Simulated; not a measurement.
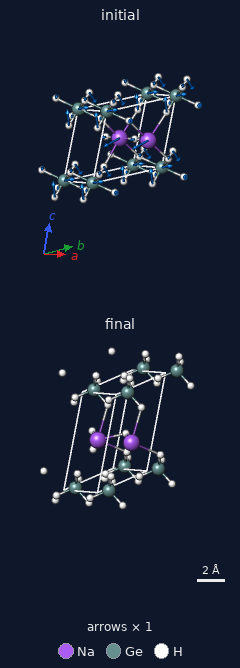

The structure of crystalline NaGeH5 (built on the AlCrF5-71 type type) before (top) and after (bottom) a relaxation, at one scale. The blue arrows give the displacements (the part carried along by the change of the cell is left out), at their true length.

Style: ball-and-stick. Shown: the cell of the calculation, reduced to other axes, from a free direction. Lengths and directions refer to the drawn axes.

Case: shaken.

Computed with DFT, PBEsol, plane waves, PAW.

The input:
```yaml
crystal:
  lattice:
    - [-1.694517635, 3.4818428127, 4.2128493691]
    - [1.682788417, -3.4358660595, 4.1705470946]
    - [1.6845499127, 3.4309695602, -4.1752580412]
  atoms:
    - { symbol: Na, position: [0.4962485427, 0.5038712304, 0.0050168347] }
    - { symbol: Ge, position: [-0.0029628132, -0.0138777629, -0.0075667734] }
    - { symbol: H, position: [0.8379926331, 0.4988669987, 0.3674548455] }
    - { symbol: H, position: [0.1429033205, 0.4887287677, 0.6277720307] }
    - { symbol: H, position: [0.1858423495, 0.1753159109, 0.0081152971] }
    - { symbol: H, position: [0.817466448, 0.7918218644, -0.0085933481] }
    - { symbol: H, position: [0.5001698567, 0.0232564207, 0.5529716514] }
kpoints:
  mp_grid: { grid: [6, 6, 6] }
hamiltonian:
  xc: pbesol
scf:
  occupations: { method: fermi_dirac, width: 0.05 }
relax:
  f_tol: 0.01
  cell: {}
  max_steps: 120
```

Run as
```bash
dft run input.yaml --threads 4 --pin off --max-ram 4608MiB --backend cpu --events-out ev --progress --plain --runs-dir out
```

**What changed between the two?**

Over 56 accepted moves (65 points after the start) the energy falls by 389 meV per atom. The largest force component goes from 1.8 to 0.0015 eV/Å. The pressure goes from 0.30 to 0.00 GPa. The line search rejected the trial steps at points 20, 32, 43, 55, 63 of the run, counted from 0. At 4 points the geometry stayed and the basis and grid were re-selected for the new cell (energy shift of 6.6 meV per atom at most each time). The atom that moves furthest relative to the cell is Na1 (1.47 Å roughly along [1 −3 0]). Largest moves by element: Na 1.47 Å, H 1.30 Å, Ge 1.00 Å. Cell: a 3.367 → 3.968 Å (+17.9 %), b 5.660 → 4.045 Å (−28.5 %), c 5.709 → 7.707 Å (+35.0 %), α 74.9° → 58.5°, β 73.1° → 75.0°, γ 72.7° → 61.1°. Volume −5.3 %. Near-neighbour distances that change, for instance: Na1–H7 5.255 → 2.333 Å, Na1–H5 2.692 → 5.240 Å, Ge2–H4 1.927 → 3.333 Å, Ge2–H3 2.044 → 3.309 Å. New near contacts form, among them: Na1–H7 (5.25 → 2.33 Å). Among the angles between lasting bonds that change: H5–Ge2–H6 176.3° → 107.3°, H7–Na1–H7 169.7° → 117.3°, Na1–H7–Na1 169.7° → 117.3°. The space group stays P1 (No. 1).

Run time: the PBEsol relaxation behind this (7 atoms in its input) took 4.3 min of wall time on 4 threads of Arm Neoverse V2, with a peak memory of 0.6 GiB. The host was shared, so the time is rough. The program was a development build.
